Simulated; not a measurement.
# Filling a jellium sphere with rs = 2.42 bohr, 12 to 15 electrons, part 2 of 2

a radial solver, non-relativistic spin-polarised Kohn-Sham, LDA (Slater exchange, Perdew-Wang correlation), spherically averaged shells. The steps go on from the part before.

### 5 Electron number 15

Candidate: add 1d down. The run's settings:

```ini
kind = jellium
xc = PW
rs = 2.42  # bohr
electrons = 15
background = 15  # e
configuration = 1s2 1p6 1d(up 5, down 1) 2s(up 1, down 0)
```

Results of the run (chosen fields of its result record, rounded):

```text
{
  "status": "converged",
  "energy_total [hartree]": -0.502016795,
  "energy_kinetic [hartree]": 2.311617,
  "energy_external [hartree]": -43.27495,
  "energy_hartree [hartree]": 20.80018,
  "energy_xc [hartree]": -2.958627,
  "energy_background [hartree]": 22.61976,
  "orbitals [level, occupation, hartree, mean radius in bohr]": [
    ["1s up", 1, -0.355911, 3.72267],
    ["1p up", 3, -0.262669, 4.61973],
    ["1d up", 5, -0.15589, 5.40311],
    ["2s up", 1, -0.131025, 5.18948],
    ["1s down", 1, -0.328237, 3.73118],
    ["1p down", 3, -0.235356, 4.62498],
    ["1d down", 1, -0.129033, 5.47251]
  ],
  "r2_mean [bohr^2]": 26.41079,
  "mag [bohr magneton]": 5,
  "err": 1.1e-10,
  "spill_out [electrons]": 3.508011
}
```

Candidate: add 2s down. Changed: configuration = 1s2 1p6 1d(up 5, down 0) 2s2.

Result:

```text
{
  "status": "converged",
  "energy_total [hartree]": -0.478478966,
  "energy_kinetic [hartree]": 2.283914,
  "energy_external [hartree]": -43.14493,
  "energy_hartree [hartree]": 20.6982,
  "energy_xc [hartree]": -2.935418,
  "energy_background [hartree]": 22.61976,
  "orbitals [level, occupation, hartree, mean radius in bohr]": [
    ["1s up", 1, -0.357775, 3.8599],
    ["1p up", 3, -0.270827, 4.6498],
    ["1d up", 5, -0.165249, 5.38057],
    ["2s up", 1, -0.127556, 5.28149],
    ["1s down", 1, -0.332613, 3.74847],
    ["1p down", 3, -0.240586, 4.64391],
    ["2s down", 1, -0.111281, 5.49068]
  ],
  "r2_mean [bohr^2]": 26.9067,
  "mag [bohr magneton]": 5,
  "err": 2e-10,
  "spill_out [electrons]": 3.69039
}
```

Candidate: add 1f up. Changed: configuration = 1s2 1p6 1d(up 5, down 0) 2s(up 1, down 0) 1f(up 1, down 0).

Result:

```text
{
  "status": "converged",
  "energy_total [hartree]": -0.423347264,
  "energy_kinetic [hartree]": 2.388537,
  "energy_external [hartree]": -43.14428,
  "energy_hartree [hartree]": 20.68364,
  "energy_xc [hartree]": -2.971001,
  "energy_background [hartree]": 22.61976,
  "orbitals [level, occupation, hartree, mean radius in bohr]": [
    ["1s up", 1, -0.367761, 3.72715],
    ["1p up", 3, -0.274692, 4.60363],
    ["1d up", 5, -0.167104, 5.36617],
    ["2s up", 1, -0.139871, 5.13431],
    ["1f up", 1, -0.054818, 6.38044],
    ["1s down", 1, -0.332241, 3.67535],
    ["1p down", 3, -0.236579, 4.58176]
  ],
  "r2_mean [bohr^2]": 26.84306,
  "mag [bohr magneton]": 7,
  "err": 1.4e-10,
  "spill_out [electrons]": 3.613399
}
```

Candidate: move 1d down to 2s down: the same state as a run above.

Candidate: move 2s up to 1d down. Changed: configuration = 1s2 1p6 1d(up 5, down 2).

Result:

```text
{
  "status": "converged",
  "energy_total [hartree]": -0.502643657,
  "energy_kinetic [hartree]": 2.328895,
  "energy_external [hartree]": -43.35195,
  "energy_hartree [hartree]": 20.8641,
  "energy_xc [hartree]": -2.963443,
  "energy_background [hartree]": 22.61976,
  "orbitals [level, occupation, hartree, mean radius in bohr]": [
    ["1s up", 1, -0.35012, 3.67005],
    ["1p up", 3, -0.254293, 4.59598],
    ["1d up", 5, -0.146531, 5.41038],
    ["1s down", 1, -0.336989, 3.59242],
    ["1p down", 3, -0.237296, 4.5842],
    ["1d down", 2, -0.129268, 5.46839]
  ],
  "r2_mean [bohr^2]": 26.13495,
  "mag [bohr magneton]": 3,
  "err": 1.9e-10,
  "spill_out [electrons]": 3.361185
}
```

Candidate: move 2s up to 2s down. Changed: configuration = 1s2 1p6 1d(up 5, down 1) 2s(up 0, down 1).

Result:

```text
{
  "status": "converged",
  "energy_total [hartree]": -0.488970409,
  "energy_kinetic [hartree]": 2.310879,
  "energy_external [hartree]": -43.26073,
  "energy_hartree [hartree]": 20.78639,
  "energy_xc [hartree]": -2.945271,
  "energy_background [hartree]": 22.61976,
  "orbitals [level, occupation, hartree, mean radius in bohr]": [
    ["1s up", 1, -0.34899, 3.81761],
    ["1p up", 3, -0.260118, 4.63213],
    ["1d up", 5, -0.153821, 5.39133],
    ["1s down", 1, -0.338997, 3.61829],
    ["1p down", 3, -0.240691, 4.60699],
    ["1d down", 1, -0.133682, 5.48405],
    ["2s down", 1, -0.11936, 5.33443]
  ],
  "r2_mean [bohr^2]": 26.46744,
  "mag [bohr magneton]": 3,
  "err": 1.1e-10,
  "spill_out [electrons]": 3.508995
}
```

Candidate: move 1d up to 1d down. Changed: configuration = 1s2 1p6 1d(up 4, down 3).

Result:

```text
{
  "status": "converged",
  "energy_total [hartree]": -0.491173123,
  "energy_kinetic [hartree]": 2.325629,
  "energy_external [hartree]": -43.34047,
  "energy_hartree [hartree]": 20.8538,
  "energy_xc [hartree]": -2.949893,
  "energy_background [hartree]": 22.61976,
  "orbitals [level, occupation, hartree, mean radius in bohr]": [
    ["1s up", 1, -0.346796, 3.64484],
    ["1p up", 3, -0.249726, 4.5908],
    ["1d up", 4, -0.1418, 5.42485],
    ["1s down", 1, -0.342426, 3.61934],
    ["1p down", 3, -0.244087, 4.58716],
    ["1d down", 3, -0.136084, 5.44418]
  ],
  "r2_mean [bohr^2]": 26.17019,
  "mag [bohr magneton]": 1,
  "err": 5.2e-11,
  "spill_out [electrons]": 3.370943
}
```

Candidate: move 1d up to 2s up. Changed: configuration = 1s2 1p6 1d(up 4, down 2) 2s(up 1, down 0).

Result:

```text
{
  "status": "converged",
  "energy_total [hartree]": -0.481168268,
  "energy_kinetic [hartree]": 2.306601,
  "energy_external [hartree]": -43.25452,
  "energy_hartree [hartree]": 20.78175,
  "energy_xc [hartree]": -2.934758,
  "energy_background [hartree]": 22.61976,
  "orbitals [level, occupation, hartree, mean radius in bohr]": [
    ["1s up", 1, -0.353256, 3.69723],
    ["1p up", 3, -0.258796, 4.61398],
    ["1d up", 4, -0.151816, 5.41533],
    ["2s up", 1, -0.129339, 5.21212],
    ["1s down", 1, -0.335044, 3.75553],
    ["1p down", 3, -0.243306, 4.6259],
    ["1d down", 2, -0.136921, 5.44497]
  ],
  "r2_mean [bohr^2]": 26.47494,
  "mag [bohr magneton]": 3,
  "err": 9.4e-11,
  "spill_out [electrons]": 3.523139
}
```

The cation, at the same background. Changed: electrons = 14, configuration = 1s2 1p6 1d(up 5, down 1).

Result:

```text
{
  "status": "converged",
  "energy_total [hartree]": -0.307322272,
  "energy_kinetic [hartree]": 2.256489,
  "energy_external [hartree]": -41.14973,
  "energy_hartree [hartree]": 18.77558,
  "energy_xc [hartree]": -2.80942,
  "energy_background [hartree]": 22.61976,
  "orbitals [level, occupation, hartree, mean radius in bohr]": [
    ["1s up", 1, -0.496595, 3.65427],
    ["1p up", 3, -0.399791, 4.51822],
    ["1d up", 5, -0.288002, 5.23707],
    ["1s down", 1, -0.477556, 3.54701],
    ["1p down", 3, -0.375194, 4.49717],
    ["1d down", 1, -0.262649, 5.29093]
  ],
  "r2_mean [bohr^2]": 24.33048,
  "mag [bohr magneton]": 4,
  "err": 3.3e-11,
  "spill_out [electrons]": 2.640095
}
```

The anion, at the same background. Changed: electrons = 16, configuration = 1s2 1p6 1d(up 5, down 3).

Result:

```text
{
  "status": "converged",
  "energy_total [hartree]": -0.568996256,
  "energy_kinetic [hartree]": 2.373653,
  "energy_external [hartree]": -45.37741,
  "energy_hartree [hartree]": 22.91801,
  "energy_xc [hartree]": -3.103013,
  "energy_background [hartree]": 22.61976,
  "orbitals [level, occupation, hartree, mean radius in bohr]": [
    ["1s up", 1, -0.215313, 3.67452],
    ["1p up", 3, -0.119914, 4.66624],
    ["1d up", 5, -0.0158839, 5.63343],
    ["1s down", 1, -0.207228, 3.62443],
    ["1p down", 3, -0.109408, 4.66131],
    ["1d down", 3, -0.00544832, 5.69922]
  ],
  "r2_mean [bohr^2]": 28.41617,
  "mag [bohr magneton]": 2,
  "err": 4.1e-10,
  "spill_out [electrons]": 4.19737
}
```

| candidate | configuration | above the lowest (eV) |
| --- | --- | --- |
| add 1d down | 1s2 1p6 1d(up 5, down 1) 2s(up 1, down 0) | 0.0171 |
| add 2s down | 1s2 1p6 1d(up 5, down 0) 2s2 | 0.658 |
| add 1f up | 1s2 1p6 1d(up 5, down 0) 2s(up 1, down 0) 1f(up 1, down 0) | 2.16 |
| move 1d down to 2s down | 1s2 1p6 1d(up 5, down 0) 2s2 | 0.658 |
| move 2s up to 1d down | 1s2 1p6 1d(up 5, down 2) | lowest |
| move 2s up to 2s down | 1s2 1p6 1d(up 5, down 1) 2s(up 0, down 1) | 0.372 |
| move 1d up to 1d down | 1s2 1p6 1d(up 4, down 3) | 0.312 |
| move 1d up to 2s up | 1s2 1p6 1d(up 4, down 2) 2s(up 1, down 0) | 0.584 |

The series goes on from 1s2 1p6 1d(up 5, down 2).

### 6 The series side by side

| N | configuration | unpaired | E/N (eV) | ionisation (eV) | affinity (eV) | second difference (eV) | spill-out (e) |
| --- | --- | --- | --- | --- | --- | --- | --- |
| 12 | 1s2 1p6 1d(up 4, down 0) | 4 | -0.862 | 5.26 | - | -0.369 | 2.96 |
| 13 | 1s2 1p6 1d(up 5, down 0) | 5 | -0.897 | 5.56 | - | 0.342 | 3.09 |
| 14 | 1s2 1p6 1d(up 5, down 0) 2s(up 1, down 0) | 6 | -0.903 | 5.14 | - | -0.053 | 3.38 |
| 15 | 1s2 1p6 1d(up 5, down 2) | 3 | -0.912 | 5.31 | 1.81 | - | 3.36 |

The second difference is E(N+1) + E(N-1) - 2E(N) of neutral clusters.

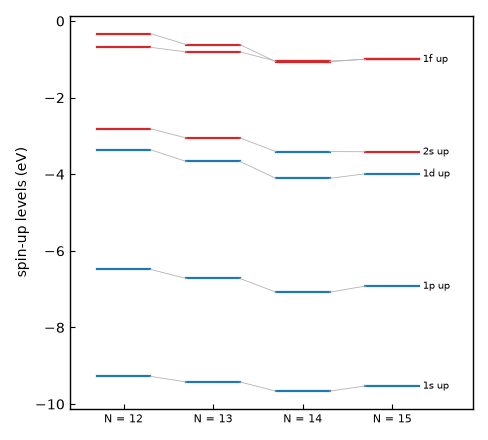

Spin-up levels of the kept configurations; wholly or partly filled blue, empty red.

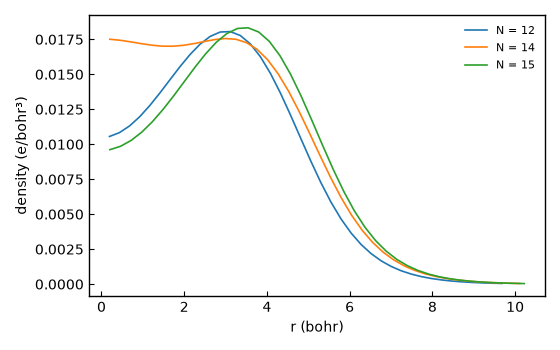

Electron densities along the radius.

### 7 What came out

What follows sums up all 2 parts.

```
                 quantity                                 value
       closed shells at N                    none in this range
largest second difference  0.342 eV at N = 13 (of N = 12 to 14)
  most unpaired electrons                           6 at N = 14
      ionisation energies                       5.14 to 5.56 eV
  configuration at N = 15              1s2 1p6 1d(up 5, down 2)
```

What this shows: No closed-shell configuration falls in this range; the second difference peaks at N = 13, where a shell is half full. The largest moment in range is 6, first at N = 14: exchange favours parallel spins in open shells. The anion gave no bound, converged state at N = 12, 13 and 14; semilocal functionals bind extra electrons too weakly, through self-interaction. The ions keep the filling of the neutral cluster, less or plus one electron, without a search of their own. The model keeps every shell spherical, so real clusters and dots, which can deform, may order levels otherwise.
